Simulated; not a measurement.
# NH₃ on Nb(110): the two faces of one slab

A Nb(110) slab of 4 atomic planes with 0.25 of a monolayer of NH₃ on its upper face alone (a = 2.867 Å and b = 2.867 Å in the plane at 109.5° for the 1 × 1 cell; the run's own cell, to which the k-points belong, is 2 × 2). Each panel weighs the states by their share in the outer region on that side and the vacuum beyond, unfolded onto the zone of the 1 × 1 surface cell. Calculated with the PBE functional (a plane-wave cutoff of 420 eV and 8 × 8 × 1 k-points). Zero is the Fermi level.

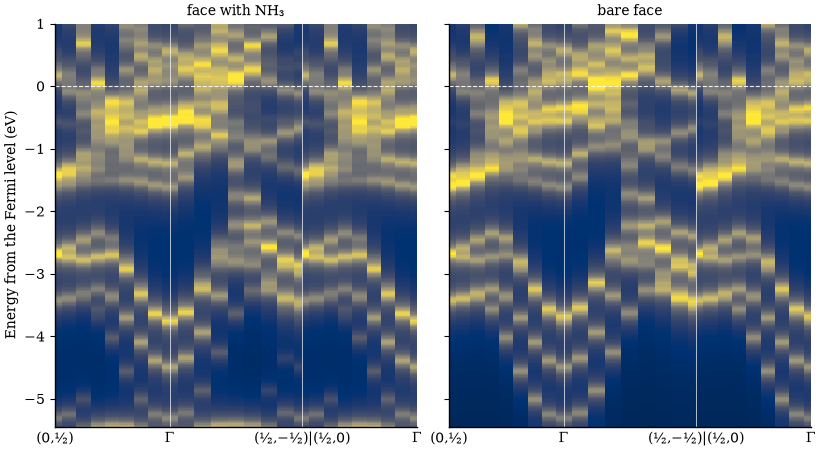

Some levels keep to one side. This one, for example, has over 60 % of the weight in the outer layers of one face and under 10 % in those of the other:

| held by | point | energy (eV) | share there (%) | share at the other face (%) |
| --- | --- | --- | --- | --- |
| bare face | Γ | −3.67 | 70 | 1 |

The region with NH₃ holds one atomic plane of Nb and that of the other face two, so Nb's own bands carry less weight in the former. For comparison, half of the levels shown have more than 19 % of their weight in the outer layers with NH₃ and more than 43 % in those of the other face. In so thin a slab bulk bands appear as separate lines too, which reach both faces. For this picture levels are drawn 160 meV wide (full width at half height); bright means much weight. Labels in brackets are fractions of the surface cell's reciprocal vectors. Each panel has its own colour scale. Spin–orbit coupling is left out.

Measured cost: 6.4 min on 4 threads of Arm Neoverse V1, shared host (SCF, states at listed k-points and DOS, PBE, Nb16H3N, 20 atoms, k-mesh 8×8×1, cutoff 420 eV).
